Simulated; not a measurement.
# AgF: single-point calculation

The run: single-point calculation of AgF (P6₃/mmc, 4 atoms in the cell). Method and program: DFT, LDA, plane waves, PAW, no spin polarisation.

The structure was built on a prototype by a generator. The geometry comes from this level: r2SCAN. It belongs to a series of runs on one base structure; here: drawn settings. Figures and captions count atoms from 1; the log counts them from 0 in places.

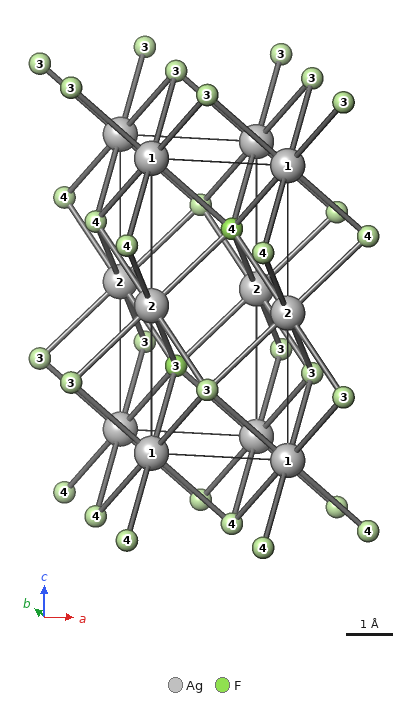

*The structure as given in the input (ball-and-stick view of the cell of the calculation, seen slightly off an axis; neighbours outside the cell are drawn fainter; atoms are numbered from 1 in the order of the input).*

Near neighbours in the crystal (not all of them lie inside the picture): Ag has 6 F at 2.47 Å; F has 6 Ag at 2.47 Å.

### Input file
```yaml
crystal:
  lattice:
    - [3.161343055, 0.0, 0.0]
    - [-1.5806715275, 2.7378033957, 0.0]
    - [0.0, 0.0, 6.6320387906]
  atoms:
    - { symbol: Ag, position: [0.0, 0.0, 0.0] }
    - { symbol: Ag, position: [0.0, 0.0, 0.5] }
    - { symbol: F, position: [0.3333333333, 0.6666666667, 0.25] }
    - { symbol: F, position: [0.6666666667, 0.3333333333, 0.75] }
kpoints:
  mp_grid: { grid: [6, 6, 2] }
hamiltonian:
  xc: lda
scf:
  occupations: { method: fermi_dirac, width: 0.02 }
output:
  optics:
    e_range: [2, 6]
    de: 0.05
    sigma: 0.25
    scissors: 0
    scheme: gaussian
    drude_damping: 0.02
    bands: scf
```

Hardware: 4 threads of Arm Neoverse V2, 24 GiB of memory available, shared host.

Run as:
```bash
dft run input.yaml --threads 4 --pin off --max-ram 3686MiB --backend cpu --events-out ev --progress --plain --runs-dir out
```

### What the program printed
```
Engine: dft, aarch64-unknown-linux-gnu
Pseudopotentials: kind: paw
Pseudopotential: Ag, paw, valence charge 19, recommended cutoff 420 eV (normal), Ag.paw
Pseudopotential: F, paw, valence charge 7, recommended cutoff 420 eV (normal), F.paw
Functional definition: SPW92
  exchange = slater_x
  correlation = pw_c
Crystal: 4 atoms, lattice volume = 57.401 Å³
Basis set: ecut = 420 eV, 1115 PW (Γ)
Bands: 32, of which v1, the nominal top of the filled ones, is band 26 counted from 1 (25 counted from 0)
Symmetry: 24 space group operations
Space group: P63/mmc (ITA 194), of the structure as read, at distance tolerance 3.9e-5 Å
k-points: 14 of 72
Non-local potential: Ag, projectors of the file, l = 0: 3, l = 1: 2, l = 2: 2, l = 3: 1
Non-local potential: F, projectors of the file, l = 0: 2, l = 1: 2, l = 2: 1
PAW form: soft (Blöchl's): semilocal exchange-correlation on the pseudo side does not see the compensation charge
PAW frozen core: Ag, regenerated for the run's functional, and the local potential with it (the file was generated under x = pbe(κ = 0.804, μ = 0.2195149727645171), c = pbe(β = 0.06672455060314922))
PAW frozen core: F, regenerated for the run's functional, and the local potential with it (the file was generated under x = pbe(κ = 0.804, μ = 0.2195149727645171), c = pbe(β = 0.06672455060314922))
PAW one-centre angular grid: Ag, 590 points (default); XC on 64 Gauss nodes
PAW one-centre angular grid: F, 110 points (default); XC on 64 Gauss nodes
Initial density: superposition of atomic densities (neutral atoms: chi_scale 0, normalization atom), corrected by the library's trained network
Initial wavefunctions: pseudopotential atomic-orbital guess
Functional: x = slater, c = lda
SCF iter   1: F=—  HF=-16501.427230 eV  |F-HF|=—  |Δ(HF+E_count)|=         —  Δρ=2.30e-2  dr2=2.31e-1  ethr=1.77e-3  ⟨swp⟩=5.4  Hψ=1640  notcnv=0
preconditioner: auto → LDOS  [insulator: Δε(μ)=0.308 eV  Ē_g=12.586 eV  σ=0.020 eV  W_gap=0.83  n_scr=22 (ndim 8)  ℏωp=29.4 eV  f_vac=0.042  D(μ)=1.18/eV (n_scr^D=4)  ε∞_Penn≈6.5  β→1.0]
SCF iter   2: F=—  HF=-16501.519856 eV  |F-HF|=—  |Δ(HF+E_count)|=   9.26e-2  Δρ=3.55e-2  dr2=4.90e-1  ethr=4.44e-4  ⟨swp⟩=2.4  Hψ=982  notcnv=0  defer=24
SCF iter   3: F=—  HF=-16501.380896 eV  |F-HF|=—  |Δ(HF+E_count)|=   1.39e-1  Δρ=1.21e-2  dr2=5.66e-2  ethr=4.44e-4  ⟨swp⟩=2.1  Hψ=710  notcnv=0  defer=24
SCF iter   4: F=—  HF=-16501.362378 eV  |F-HF|=—  |Δ(HF+E_count)|=   1.85e-2  Δρ=6.67e-4  dr2=2.62e-4  ethr=1.09e-4  ⟨swp⟩=2.0  Hψ=710  notcnv=0  defer=24
SCF iter   5: F=—  HF=-16501.362297 eV  |F-HF|=—  |Δ(HF+E_count)|=   8.03e-5  Δρ=1.05e-4  dr2=2.21e-6  ethr=5.04e-7  ⟨swp⟩=2.0  Hψ=690  notcnv=0  defer=24
SCF iter   6: F=—  HF=-16501.362297 eV  |F-HF|=—  |Δ(HF+E_count)|=   8.17e-8  Δρ=2.43e-5  dr2=1.66e-7  ethr=4.26e-9  ⟨swp⟩=2.4  Hψ=729  notcnv=0  defer=24
SCF iter   7: F=—  HF=-16501.362297 eV  |F-HF|=—  |Δ(HF+E_count)|=   5.21e-8  Δρ=1.14e-6  dr2=3.01e-10  ethr=3.19e-10  ⟨swp⟩=2.4  Hψ=684  notcnv=0  defer=24
SCF iter   8: F=—  HF=-16501.362297 eV  |F-HF|=—  |Δ(HF+E_count)|=  1.46e-10  Δρ=3.20e-7  dr2=4.36e-11  ethr=1.00e-12  ⟨swp⟩=7.1  Hψ=1531  notcnv=0
SCF iter   9: F=-16501.362297 eV  HF=-16501.362297 eV  |F-HF|=0.00e0  |Δ(HF+E_count)|=  2.18e-11  Δρ=3.16e-8  dr2=3.66e-13  ethr=1.00e-12  ⟨swp⟩=2.8  Hψ=904  notcnv=0
SCF 1 converged in 9 iterations: F = -16501.362297 eV  dr2 = 3.66e-13
  greatest PAW one-centre occupation: 1.002 electrons in one spin orbital (limit 2), on the Ag atom at site 1 (counted from 0), in its partial waves of l = 0
Optics k sum: 0 of 14 k-points
Optics k sum: 1 of 14 k-points
Optics k sum: 2 of 14 k-points
Optics k sum: 3 of 14 k-points
Optics k sum: 4 of 14 k-points
Optics k sum: 5 of 14 k-points
Optics k sum: 6 of 14 k-points
Optics k sum: 7 of 14 k-points
Optics k sum: 8 of 14 k-points
Optics k sum: 9 of 14 k-points
Optics k sum: 10 of 14 k-points
Optics k sum: 11 of 14 k-points
Optics k sum: 12 of 14 k-points
Optics k sum: 13 of 14 k-points
Optics k sum: 14 of 14 k-points
Optics k sum: 0 of 14 k-points
Optics k sum: 1 of 14 k-points
Optics k sum: 2 of 14 k-points
Optics k sum: 3 of 14 k-points
Optics k sum: 4 of 14 k-points
Optics k sum: 5 of 14 k-points
Optics k sum: 6 of 14 k-points
Optics k sum: 7 of 14 k-points
Optics k sum: 8 of 14 k-points
Optics k sum: 9 of 14 k-points
Optics k sum: 10 of 14 k-points
Optics k sum: 11 of 14 k-points
Optics k sum: 12 of 14 k-points
Optics k sum: 13 of 14 k-points
Optics k sum: 14 of 14 k-points
Optics k sum: 0 of 14 k-points
Optics k sum: 1 of 14 k-points
Optics k sum: 2 of 14 k-points
Optics k sum: 3 of 14 k-points
Optics k sum: 4 of 14 k-points
Optics k sum: 5 of 14 k-points
Optics k sum: 6 of 14 k-points
Optics k sum: 7 of 14 k-points
Optics k sum: 8 of 14 k-points
Optics k sum: 9 of 14 k-points
Optics k sum: 10 of 14 k-points
Optics k sum: 11 of 14 k-points
Optics k sum: 12 of 14 k-points
Optics k sum: 13 of 14 k-points
Optics k sum: 14 of 14 k-points
Optics k sum: 0 of 14 k-points
Optics k sum: 1 of 14 k-points
Optics k sum: 2 of 14 k-points
Optics k sum: 3 of 14 k-points
Optics k sum: 4 of 14 k-points
Optics k sum: 5 of 14 k-points
Optics k sum: 6 of 14 k-points
Optics k sum: 7 of 14 k-points
Optics k sum: 8 of 14 k-points
Optics k sum: 9 of 14 k-points
Optics k sum: 10 of 14 k-points
Optics k sum: 11 of 14 k-points
Optics k sum: 12 of 14 k-points
Optics k sum: 13 of 14 k-points
Optics k sum: 14 of 14 k-points
SCF converged after 9 iterations
Free energy (F): -16501.362297 eV
Harris-Foulkes:  -16501.362297 eV  (|F-HF|=0.00e0)
Internal energy: -16501.360714 eV  (E = F + TS)
E sigma→0 (E₀):  -16501.361506 eV
Entropy (-TS):   -0.001583 eV (-0.396 meV/atom)
Fermi energy:    9.349448 eV
--- Per-component energies (eV) ---
  E_band       = -669.346326
  E_kinetic    = 1462.687620
  E_local      = -6064.654957  (includes V_loc(G=0)·N_el)
  E_nonlocal   = 333.153973
  E_hartree    = 2616.239824
  E_xc         = -517.525140
  E_vxc        = -663.532616  (∫ρ·V_xc dr)
  E_paw        = -7921.431922  (= ΣΔE_a)
  E_vpaw       = -969.484350  (= ΣTr[D̂ρ^β])
  E_aug_tail   = 0.004389  (compensation charges beyond the density's cutoff)
  E_ewald      = -6411.510619
  E_core_change = 1.676118  (= ΣΔE_core)
  E_smearing   = -0.001583  (= −TS)
  E_closure    = 0.000000  (closes the sum)
  Σ components = -16501.362297   (vs F -16501.362297, Δ=0.00e0)
--- Band table (eV; the first three rows and the last of 14) ---
  k-point 0: bands = ["-79.7816", "-79.7810", "-43.3807", "-43.3807", "-43.3795", "-43.3795", "-43.3403", "-43.3234", "-12.4514", "-12.3277", "3.4703", "5.4195", "5.4195", "5.5245", "6.3572", "6.4216", "6.4216", "7.2579", "7.2579", "7.5054", "7.5054", "7.6550", "8.0995", "8.0995", "8.6283", "8.8621", "8.8621", "13.4341", "14.4544", "22.5048", "24.5056", "25.6244"]
  k-point 1: bands = ["-79.7813", "-79.7813", "-43.3801", "-43.3801", "-43.3801", "-43.3801", "-43.3319", "-43.3319", "-12.3900", "-12.3900", "4.1979", "4.1979", "5.7897", "5.7897", "5.7897", "5.7897", "7.1443", "7.1443", "7.5330", "7.5330", "7.5330", "7.5330", "8.4581", "8.4581", "8.4581", "8.4581", "10.4365", "10.4365", "18.2888", "18.2888", "26.7914", "26.7914"]
  k-point 2: bands = ["-79.7809", "-79.7802", "-43.3917", "-43.3904", "-43.3835", "-43.3823", "-43.3389", "-43.3222", "-12.3865", "-12.2949", "3.8095", "5.1444", "5.2616", "5.4288", "5.4526", "6.1993", "6.6216", "7.2994", "7.5069", "7.5509", "7.7510", "7.7825", "8.0585", "8.3748", "8.3764", "8.9293", "9.7703", "13.4853", "15.5341", "22.5962", "22.6904", "24.5953"]
  k-point 13: bands = ["-79.7780", "-79.7780", "-43.4111", "-43.4111", "-43.4110", "-43.4110", "-43.3260", "-43.3260", "-12.1655", "-12.1655", "4.5045", "4.5045", "4.8004", "4.8004", "4.9028", "4.9028", "7.4417", "7.4417", "7.7361", "7.7361", "7.9946", "7.9946", "8.1684", "8.1684", "9.3176", "9.3176", "16.2069", "16.2069", "16.8881", "16.8881", "17.7256", "17.7256"]
```

### File optics_head.txt
```
# E[eV]	eps2_interband_xx	eps2_interband_yy	eps2_interband_zz	eps2_interband_xy	eps2_interband_xz	eps2_interband_yz	eps1_interband_xx	eps1_interband_yy	eps1_interband_zz	eps1_interband_xy	eps1_interband_xz	eps1_interband_yz	eps2_xx	eps2_yy	eps2_zz	eps2_xy	eps2_xz	eps2_yz	eps1_xx	eps1_yy	eps1_zz	eps1
# format = dft-optics/6
# intraband_term = drude
# n_periodic_directions = 3
# eps1_interband_at_0(xx yy zz xy xz yz) = 7.302037 7.302037 7.397646 -0.000000 0.000000 0.000000
# k_sum = mesh_cells
# eps2_relative_error = 0.0013
# drude_weight_relative_error = 0.0408
# eps1_interband_at_0_relative_error = 0.0334
# f_sum_interband_n_eff(xx yy zz) = 7.231443 7.231443 6.516593
# f_sum_interband_n_eff_momentum_only(xx yy zz) = 4.832146 4.832146 4.585136
# fermi_ev = 9.309315
# fermi_mp_grid = 6 6 2
# fermi_mp_shift = 0 0 0
# occupation_method = fermi_dirac
# smearing_width_ev = 2e-2
# drude_damping_ev = 2e-2
# drude_plasma_energy_squared_ev2(xx yy zz xy xz yz) = 2.114911 2.114911 2.710168 0.000000 0.000000 0.000000
# drude_plasma_energy_ev(xx yy zz) = 1.454273 1.454273 1.646259
# f_sum_intraband_n_eff(xx yy zz) = 0.088044 0.088044 0.112824
# unresolved_interband_energy_squared_ev2(xx yy zz xy xz yz) = 0.000000 0.000000 0.000000 0.000000 0.000000 0.000000
# f_sum_unresolved_interband_n_eff(xx yy zz) = 0.000000 0.000000 0.000000
# f_sum_n_eff(xx yy zz) = 7.319486 7.319486 6.629417 of n_electrons = 52.000000
# loss_f_sum_n_eff(xx yy zz) = 7.319128 7.319128 6.629178
# perfect_screening_sum(xx yy zz) = 1.000000 1.000000 1.000000
# perfect_screening_sum_on_rows(xx yy zz) = 0.999949 0.999949 0.999773
# perfect_screening_limit(xx yy zz) = 1.000000 1.000000 1.000000
# the maxima of the summed bands' own loss function (the loss_summed_bands columns) are measured between the rows too: peak_sampling_summed_bands says what part of their heights the rows count for, and missed_extrema_summed_bands lists those of which they count for under four fifths, the half width
# peak_sampling_summed_bands_xx(least_part_sampled least_sampled_at_ev n_extrema n_missed) = 9.999078e-1 2.3679267755709024 1 0
# peak_sampling_summed_bands_yy(least_part_sampled least_sampled_at_ev n_extrema n_missed) = 9.999078e-1 2.367926775570861 1 0
# peak_sampling_summed_bands_zz(least_part_sampled least_sampled_at_ev n_extrema n_missed) = 9.999671e-1 3.7099376850241725 1 0
# n_bands = 32
# the loss_summed_bands columns' heights are not shown to be converged in n_bands (the SCF's count)
# valid_up_to_ev = 7.658068
# evaluated_top_ev = 107.850000
# all_electron_strengths = true
```

### Key numbers

```json
{"quantity": "outcome", "value": "converged"}
{"quantity": "space group (tolerance 0.01 Å)", "value": "P6₃/mmc (194)"}
{"quantity": "electrons treated", "value": "52"}
{"quantity": "free energy", "value": "−16501.3623 eV"}
{"quantity": "Fermi energy", "value": "9.349 eV"}
{"quantity": "band gap", "value": "none (metallic)"}
{"quantity": "wall time", "value": "20 s (CPU time 78 s)"}
{"quantity": "peak memory", "value": "0.59 GiB"}
```

Settings chosen away from the usual ones: drawn settings. Warnings of the run: the optical spectrum is taken on partly filled bands.
